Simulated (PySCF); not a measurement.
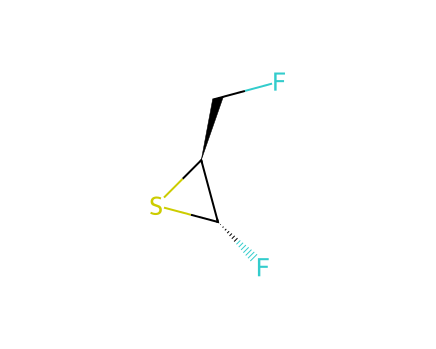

Simulated data, not a measurement (program: PySCF).

Q: Write the SMILES.

A: FC[C@@H]1S[C@H]1F

Q: What is the molecular formula?

A: C3H4F2S.

Q: An optimisation with GFN2-xTB gave a structure of which point group?

A: C1.

The TDDFT CAM-B3LYP/def2-SVPD run behind this (10 atoms in its input) took 23 s (wall time) on one thread (processor not recorded).
